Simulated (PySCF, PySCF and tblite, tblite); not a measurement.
# C6H8Se: telling isomers apart by computed NMR

Aim: see whether computed shieldings tell isomers of C6H8Se apart.

Computed with tblite 0.8.0 (tight binding) and PySCF 2.14.0 (DFT, with response routines of our own); each step states its level. Atoms count from 0 throughout.

## (1) The starting structure

15 atoms, charge 0, multiplicity 1; geometry from: UFF geometry. This is the first candidate.

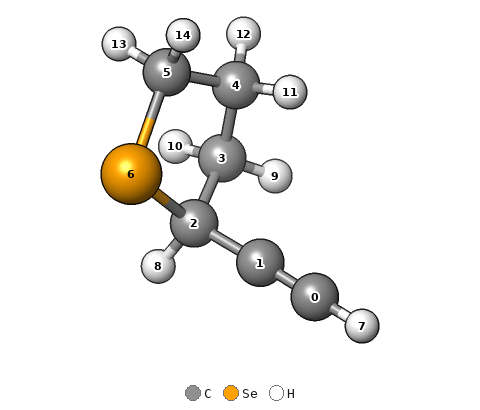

The starting geometry (carbon grey, selenium orange, hydrogen white), atoms numbered.

## (2) GFN2-xTB relaxation, isomer A, conformer 1

The job: settings as JSON, then the geometry in Å.

```
{"job": {"xc": "GFN2-xTB", "basis": "xTB", "kind": "relax"}, "charge": 0, "multiplicity": 1}
C      3.001200    -0.005800     0.290400
C      1.858100    -0.189100     0.657300
C      0.495400    -0.430000     1.127600
C     -0.371200    -1.018400     0.001600
C     -0.914100     0.106600    -0.841000
C     -1.463700     1.182100     0.075500
Se    -0.304500     1.277800     1.637600
H      3.990200     0.169400    -0.034600
H      0.514500    -1.113300     2.000200
H      0.199900    -1.749400    -0.606700
H     -1.228800    -1.574400     0.463600
H     -0.093900     0.529100    -1.463600
H     -1.715900    -0.261600    -1.516900
H     -2.479400     0.910500     0.407000
H     -1.492000     2.174500    -0.435200
```

The run is started by

```console
$ OMP_NUM_THREADS=1 python ens_run.py task.json out
```

This one command runs the whole study; its stages follow in the order run.

Log:

```text
step      E/eV     max force
  0    -544.84079    1.598
  1    -544.87405    3.810
  2    -544.92703    1.109
  3    -544.94842    0.339
  4    -544.95201    0.190
  5    -544.95512    0.203
  6    -544.95698    0.136
  7    -544.95896    0.088
  8    -544.95999    0.088
  9    -544.96088    0.108
 10    -544.96193    0.120
 11    -544.96331    0.124
 12    -544.96467    0.086
 13    -544.96594    0.105
 14    -544.96731    0.135
 15    -544.96904    0.187
 16    -544.97093    0.176
 17    -544.97243    0.098
 18    -544.97335    0.078
 19    -544.97402    0.063
 20    -544.97467    0.086
 21    -544.97537    0.071
 22    -544.97605    0.083
 23    -544.97667    0.066
 24    -544.97715    0.057
 25    -544.97748    0.045
 26    -544.97772    0.043
 27    -544.97795    0.047
 28    -544.97819    0.039
 29    -544.97819    0.039
 30    -544.97831    0.036
 31    -544.97836    0.190
 32    -544.97857    0.049
 33    -544.97865    0.036
 34    -544.97886    0.025
 35    -544.97905    0.040
 36    -544.97922    0.038
 37    -544.97939    0.031
 38    -544.97956    0.026
 39    -544.97971    0.027
 40    -544.97985    0.032
 41    -544.98000    0.031
 42    -544.98017    0.032
 43    -544.98034    0.027
 44    -544.98046    0.028
 45    -544.98056    0.025
 46    -544.98065    0.021
 47    -544.98074    0.025
 48    -544.98081    0.024
 49    -544.98088    0.018
 50    -544.98095    0.021
 51    -544.98102    0.021
 52    -544.98109    0.023
 53    -544.98116    0.023
 54    -544.98124    0.024
 55    -544.98135    0.028
 56    -544.98148    0.031
 57    -544.98160    0.031
 58    -544.98172    0.023
 59    -544.98181    0.017
 60    -544.98187    0.015
 61    -544.98192    0.016
 62    -544.98195    0.017
 63    -544.98198    0.015
 64    -544.98202    0.016
 65    -544.98206    0.014
 66    -544.98207    0.008
 67    -544.98208    0.008
 68    -544.98210    0.009
 69    -544.98211    0.010
 70    -544.98213    0.013
 71    -544.98216    0.013
 72    -544.98220    0.013
 73    -544.98223    0.014
 74    -544.98227    0.015
 75    -544.98231    0.015
 76    -544.98236    0.019
 77    -544.98239    0.019
 78    -544.98242    0.011
 79    -544.98242    0.007
 80    -544.98243    0.006
 81    -544.98244    0.010
 82    -544.98244    0.010
 83    -544.98245    0.006
 84    -544.98245    0.006
 85    -544.98246    0.006
 86    -544.98246    0.010
 87    -544.98247    0.012
 88    -544.98248    0.009
 89    -544.98249    0.007
 90    -544.98250    0.006
 91    -544.98251    0.009
 92    -544.98251    0.007
 93    -544.98252    0.004
 94    -544.98252    0.006
 95    -544.98252    0.013
 96    -544.98252    0.005
 97    -544.98252    0.003
```

Gain 0.142 eV; displacement 0.13 Å root mean square.

**GFN2-xTB relaxation, isomer A, conformer 2**

The job: settings as JSON, then the geometry in Å.

```
{"job": {"xc": "GFN2-xTB", "basis": "xTB", "kind": "relax"}, "charge": 0, "multiplicity": 1}
C      3.124100    -0.791100    -0.664700
C      2.109200    -0.418100    -0.110400
C      0.904700     0.018300     0.588800
C     -0.302200    -0.837800     0.201800
C     -1.562300    -0.046800     0.510800
C     -1.393000     1.342700    -0.096800
Se     0.480800     1.859300     0.087700
H      4.000500    -1.104400    -1.154000
H      1.064300    -0.021700     1.684800
H     -0.284900    -1.097800    -0.870200
H     -0.301300    -1.792200     0.793800
H     -2.456800    -0.550700     0.072500
H     -1.703300     0.040200     1.614200
H     -2.038000     2.075600     0.420300
H     -1.646300     1.332600    -1.173200
```

Log:

```text
step      E/eV     max force
  0    -544.83742    1.805
  1    -544.85257    4.243
  2    -544.93018    0.667
  3    -544.94210    0.322
  4    -544.94611    0.212
  5    -544.94909    0.192
  6    -544.95117    0.123
  7    -544.95280    0.089
  8    -544.95375    0.081
  9    -544.95466    0.089
 10    -544.95564    0.106
 11    -544.95667    0.086
 12    -544.95764    0.082
 13    -544.95867    0.087
 14    -544.95999    0.143
 15    -544.96168    0.165
 16    -544.96340    0.121
 17    -544.96468    0.102
 18    -544.96553    0.072
 19    -544.96615    0.083
 20    -544.96665    0.073
 21    -544.96708    0.055
 22    -544.96746    0.056
 23    -544.96777    0.047
 24    -544.96801    0.045
 25    -544.96816    0.032
 26    -544.96816    0.032
 27    -544.96822    0.023
 28    -544.96830    0.098
 29    -544.96831    0.095
 30    -544.96837    0.019
 31    -544.96840    0.013
 32    -544.96846    0.038
 33    -544.96849    0.031
 34    -544.96852    0.016
 35    -544.96855    0.020
 36    -544.96859    0.032
 37    -544.96861    0.023
 38    -544.96863    0.009
 39    -544.96864    0.011
 40    -544.96865    0.019
 41    -544.96866    0.017
 42    -544.96867    0.010
 43    -544.96868    0.007
 44    -544.96869    0.012
 45    -544.96869    0.010
 46    -544.96870    0.006
 47    -544.96870    0.005
 48    -544.96871    0.007
 49    -544.96871    0.007
 50    -544.96871    0.005
 51    -544.96872    0.005
 52    -544.96872    0.005
 53    -544.96872    0.005
 54    -544.96872    0.004
 55    -544.96873    0.005
 56    -544.96873    0.005
 57    -544.96873    0.005
 58    -544.96874    0.004
 59    -544.96874    0.005
 60    -544.96874    0.005
 61    -544.96874    0.004
```

Gain 0.131 eV; displacement 0.08 Å root mean square.

## (3) Shieldings, isomer A, conformer 1: PBE0/pcSseg-1

The job: settings as JSON, then the geometry in Å.

```
{"job": {"xc": "PBE0", "basis": "pcSseg-1", "kind": "nmr", "pop": true}, "charge": 0, "multiplicity": 1}
C      2.910363     0.043390     0.189757
C      1.828078    -0.209120     0.637587
C      0.506930    -0.486065     1.135234
C     -0.414017    -1.048521     0.055023
C     -0.821860     0.115846    -0.839776
C     -1.462413     1.170498     0.046874
Se    -0.389963     1.227931     1.710593
H      3.868052     0.249329    -0.185303
H      0.564634    -1.126890     2.019593
H      0.103065    -1.824749    -0.512221
H     -1.301314    -1.484740     0.519921
H      0.070638     0.523333    -1.319884
H     -1.520026    -0.202919    -1.615736
H     -2.482476     0.898598     0.324874
H     -1.464103     2.162069    -0.403709
```

Log:

```text
coarse grid: 58192 points
cycle   1  E = -2634.0357938107  dE = -1.226e-01  |g| = 7.445e-01  |ddm| = 3.857e+00
cycle   2  E = -2634.0419538302  dE = -6.160e-03  |g| = 5.158e-01  |ddm| = 8.914e-01
cycle   3  E = -2634.0766633144  dE = -3.471e-02  |g| = 1.525e-01  |ddm| = 5.047e-01
cycle   4  E = -2634.0811842577  dE = -4.521e-03  |g| = 6.990e-02  |ddm| = 1.981e-01
cycle   5  E = -2634.0823426522  dE = -1.158e-03  |g| = 1.946e-02  |ddm| = 6.171e-02
cycle   6  E = -2634.0824376276  dE = -9.498e-05  |g| = 4.878e-03  |ddm| = 2.408e-02
cycle   7  E = -2634.0824435695  dE = -5.942e-06  |g| = 9.558e-04  |ddm| = 4.950e-03
final grid: 123304 points
cycle   8  E = -2634.0824364057  dE =  9.768e-10  |g| = 1.117e-03  |ddm| = 4.394e-03
cycle   9  E = -2634.0824360838  dE =  3.218e-07  |g| = 1.592e-03  |ddm| = 2.714e-03
cycle  10  E = -2634.0824366915  dE = -6.076e-07  |g| = 3.874e-04  |ddm| = 1.534e-03
cycle  11  E = -2634.0824367287  dE = -3.725e-08  |g| = 3.596e-05  |ddm| = 3.289e-04
cycle  12  E = -2634.0824367290  dE = -2.665e-10  |g| = 1.122e-05  |ddm| = 4.866e-05
converged SCF energy = -2634.0824367290

GIAO shielding tensors (ppm)
atom      isotropic    diamagn.    paramagn.     s11        s22        s33       span
  0 C      104.708     257.785    -153.076     36.808     54.524    222.793    185.984
  1 C       94.754     262.429    -167.675    -20.097      1.398    302.960    323.057
  2 C      146.591     242.538     -95.947    113.442    160.864    165.468     52.026
  3 C      143.800     246.538    -102.739    120.272    149.004    162.123     41.851
  4 C      152.324     245.880     -93.556    121.638    164.745    170.587     48.949
  5 C      150.874     245.773     -94.899    111.727    165.915    174.980     63.252
  6 Se    1282.915    2997.164   -1714.248    787.301   1005.207   2056.238   1268.937
  7 H       29.597      34.117      -4.520     24.665     24.997     39.129     14.464
  8 H       27.735      27.773      -0.038     22.471     25.373     35.360     12.889
  9 H       29.545      29.237       0.307     24.564     26.994     37.076     12.512
 10 H       30.021      30.216      -0.195     25.726     26.836     37.502     11.776
 11 H       29.327      29.314       0.014     25.165     27.350     35.467     10.302
 12 H       29.559      28.961       0.597     23.864     26.808     38.004     14.139
 13 H       28.696      28.857      -0.160     22.038     26.499     37.553     15.515
 14 H       28.622      28.382       0.240     22.812     26.044     37.011     14.198
```

It took 49 s on 1 thread of Arm Neoverse N1, shared host; peak memory 0.99 GiB.

This run: HOMO -6.11 eV, LUMO -0.27 eV; dipole 1.99 D.

## (4) Shieldings, isomer A, conformer 2: PBE0/pcSseg-1

The job: settings as JSON, then the geometry in Å.

```
{"job": {"xc": "PBE0", "basis": "pcSseg-1", "kind": "nmr", "pop": false}, "charge": 0, "multiplicity": 1}
C      3.107019    -0.794042    -0.647987
C      2.119238    -0.442783    -0.067946
C      0.913794    -0.026494     0.591557
C     -0.311542    -0.837067     0.175500
C     -1.552482    -0.035802     0.546281
C     -1.426423     1.324859    -0.117320
Se     0.448901     1.895545     0.151176
H      3.980103    -1.104043    -1.139622
H      1.053950    -0.045111     1.678102
H     -0.287016    -1.001514    -0.904480
H     -0.297743    -1.809492     0.671558
H     -2.462176    -0.538985     0.213571
H     -1.600280     0.082205     1.631476
H     -2.085666     2.075560     0.316345
H     -1.604093     1.265151    -1.192706
```

Log:

```text
coarse grid: 58192 points
cycle   1  E = -2634.0360941078  dE = -1.301e-01  |g| = 7.412e-01  |ddm| = 3.919e+00
cycle   2  E = -2634.0448308922  dE = -8.737e-03  |g| = 5.016e-01  |ddm| = 8.847e-01
cycle   3  E = -2634.0765182398  dE = -3.169e-02  |g| = 1.504e-01  |ddm| = 4.705e-01
cycle   4  E = -2634.0803921989  dE = -3.874e-03  |g| = 7.905e-02  |ddm| = 1.934e-01
cycle   5  E = -2634.0818904668  dE = -1.498e-03  |g| = 1.688e-02  |ddm| = 6.634e-02
cycle   6  E = -2634.0819651637  dE = -7.470e-05  |g| = 4.656e-03  |ddm| = 2.257e-02
cycle   7  E = -2634.0819705840  dE = -5.420e-06  |g| = 9.056e-04  |ddm| = 4.867e-03
final grid: 123304 points
cycle   8  E = -2634.0819877896  dE =  1.063e-09  |g| = 1.020e-03  |ddm| = 3.866e-03
cycle   9  E = -2634.0819876161  dE =  1.735e-07  |g| = 1.326e-03  |ddm| = 2.474e-03
cycle  10  E = -2634.0819880357  dE = -4.196e-07  |g| = 2.894e-04  |ddm| = 1.341e-03
cycle  11  E = -2634.0819880569  dE = -2.116e-08  |g| = 3.981e-05  |ddm| = 2.491e-04
cycle  12  E = -2634.0819880572  dE = -3.333e-10  |g| = 1.190e-05  |ddm| = 4.922e-05
converged SCF energy = -2634.0819880572

GIAO shielding tensors (ppm)
atom      isotropic    diamagn.    paramagn.     s11        s22        s33       span
  0 C      107.252     257.760    -150.508     42.559     44.990    234.207    191.648
  1 C       97.606     255.427    -157.821     -6.836     -2.553    302.206    309.042
  2 C      145.991     244.804     -98.812    103.541    161.761    172.673     69.132
  3 C      142.739     245.945    -103.207    114.015    153.762    160.439     46.425
  4 C      149.423     247.769     -98.346    120.072    158.534    169.663     49.590
  5 C      148.707     246.848     -98.141    108.002    163.890    174.228     66.226
  6 Se    1330.531    2997.176   -1666.645    797.011   1108.363   2086.219   1289.208
  7 H       29.822      34.026      -4.203     24.826     24.897     39.745     14.919
  8 H       27.415      27.823      -0.408     22.049     25.924     34.272     12.223
  9 H       29.950      29.683       0.267     25.669     28.630     35.550      9.881
 10 H       29.352      29.200       0.151     24.324     27.402     36.329     12.005
 11 H       29.533      28.809       0.724     23.940     26.669     37.989     14.049
 12 H       29.956      29.675       0.282     25.651     27.196     37.022     11.371
 13 H       28.820      28.472       0.348     22.820     26.181     37.458     14.638
 14 H       28.339      29.160      -0.821     22.277     26.280     36.459     14.182
```

It took 44 s on 1 thread of Arm Neoverse N1, shared host; peak memory 1 GiB.

Key values: HOMO -6.12 eV, LUMO -0.28 eV; dipole 2.14 D.

## (5) Boltzmann average, isomer A: properties at PBE0/pcSseg-1

The job: settings as JSON, then the geometry in Å.

```
{"job": {"study": "conf", "smiles": "C#C[C@@H]1CCC[Se]1", "search": {"seed": 7110, "n_embed": 60, "ff_keep": 14, "window": 2.5, "nmax": 6, "temps": [250, 298.15, 350], "t_ref": 298.15, "order": 0.002}, "level": {"nmr": {"xc": "PBE0", "basis": "pcSseg-1"}}, "kind": "conf"}, "charge": 0, "multiplicity": 1}
C      2.910363     0.043390     0.189757
C      1.828078    -0.209120     0.637587
C      0.506930    -0.486065     1.135234
C     -0.414017    -1.048521     0.055023
C     -0.821860     0.115846    -0.839776
C     -1.462413     1.170498     0.046874
Se    -0.389963     1.227931     1.710593
H      3.868052     0.249329    -0.185303
H      0.564634    -1.126890     2.019593
H      0.103065    -1.824749    -0.512221
H     -1.301314    -1.484740     0.519921
H      0.070638     0.523333    -1.319884
H     -1.520026    -0.202919    -1.615736
H     -2.482476     0.898598     0.324874
H     -1.464103     2.162069    -0.403709
```

Log:

```text
conformer  sym    E(xTB)   E(DFT)   G(298.15 K)  weight  dipole/D
    1     C1      0.000    0.000    0.000   0.6886    1.989
    2     C1      0.318    0.535    0.470   0.3114    2.144

mean shielding (ppm) by class
class atoms           250 K   298.15 K      350 K
  0 C  0            105.413    105.501    105.572
  1 C  1             95.543     95.642     95.722
  2 C  2            146.425    146.404    146.388
  3 C  3            143.506    143.469    143.439
  4 C  4             151.52     151.42    151.339
  5 C  5            150.274    150.199    150.138
  6 Se 6             1296.1   1297.744   1299.083
  7 H  7              29.66     29.667     29.674
  8 H  8             27.646     27.635     27.626
  9 H  9             29.657     29.671     29.682
 10 H  10            29.836     29.813     29.794
 11 H  11            29.384     29.391     29.397
 12 H  12            29.669     29.683     29.694
 13 H  13            28.731     28.735     28.738
 14 H  14            28.544     28.534     28.526
```

The search (ETKDG, UFF, GFN2-xTB) embedded 60 structures, kept 2 distinct ones after the force field and 2 after xTB; 2 were carried on (window 2.5 kcal/mol at the search's own energies). Energies: PBE0/pcSseg-1 with D3(BJ).

The conformers at 298 K:

```
no.  group  mirror pair  ΔE xTB  ΔE DFT    ΔG  weight (%)  μ (D)     A, B, C (GHz)
  1     C1           no    0.00    0.00  0.00        68.9   1.99  2.51, 1.64, 1.20
  2     C1           no    0.32    0.54  0.47        31.1   2.14  2.65, 1.58, 1.06
```

Energies in kcal/mol. ΔG holds xTB vibrations and rotation, symmetry numbers and mirror pairs.

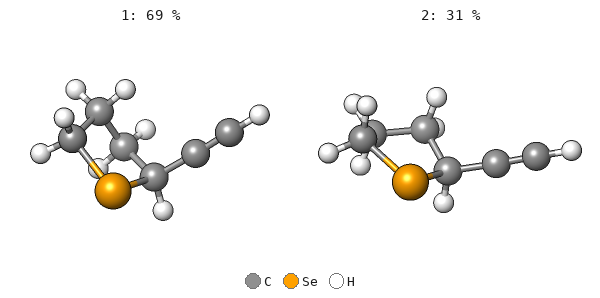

Conformers, most populated first.

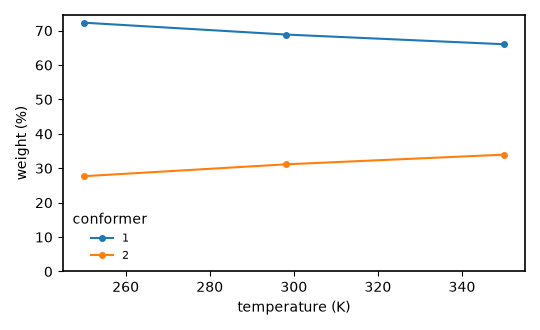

Weights against temperature.

How the weights hang on the way they are made:

```
                      scheme    1   2  mean μ (D)
             DFT free energy   69  31        2.04
DFT energy, symmetry counted   71  29        2.03
            DFT energy alone   71  29        2.03
xTB energy, symmetry counted   63  37        2.05
             xTB free energy   61  39        2.05
       lowest conformer only  100   0        1.99
               equal weights   50  50        2.07
```

Shifts against references run at the same level (¹H TMS 31.72, ¹³C TMS 186.9, ⁷⁷Se Me2Se 1758 ppm of shielding), by class of atoms, at 298 K:

| atoms | environment | no. 1 | no. 2 | average |
| --- | --- | --- | --- | --- |
| C1 | alkyne carbon | 92.2 | 89.3 | 91.3 |
| C0 | terminal alkyne carbon | 82.2 | 79.7 | 81.4 |
| C3 | sp3 CH2 in a ring | 43.1 | 44.2 | 43.5 |
| C2 | propargylic sp3 CH bonded to Se | 40.3 | 40.9 | 40.5 |
| C5 | sp3 CH2 bonded to Se | 36.1 | 38.2 | 36.7 |
| C4 | sp3 CH2 in a ring | 34.6 | 37.5 | 35.5 |
| H8 | hydrogen on a propargylic sp3 CH bonded to Se | 3.98 | 4.30 | 4.08 |
| H14 | hydrogen on an sp3 CH2 bonded to Se | 3.09 | 3.38 | 3.18 |
| H13 | hydrogen on an sp3 CH2 bonded to Se | 3.02 | 2.90 | 2.98 |
| H11 | hydrogen on an sp3 CH2 in a ring | 2.39 | 2.18 | 2.33 |
| H7 | hydrogen on a terminal alkyne carbon | 2.12 | 1.89 | 2.05 |
| H9 | hydrogen on an sp3 CH2 in a ring | 2.17 | 1.77 | 2.05 |
| H12 | hydrogen on an sp3 CH2 in a ring | 2.16 | 1.76 | 2.03 |
| H10 | hydrogen on an sp3 CH2 in a ring | 1.70 | 2.36 | 1.90 |
| Se6 | selenium bonded to 2 C, in a 5-membered ring | 475 | 428 | 461 |

Effective distances for nuclear Overhauser effects, ⟨r⁻⁶⟩^(−1/6) over all pairs of two classes (Å): H9···H10 1.77; H11···H12 1.77; H13···H14 1.78; H8···H10 2.43; H11···H14 2.43; H12···H13 2.43; H9···H11 2.49; H10···H12 2.50.

[end of part 1 of 3]
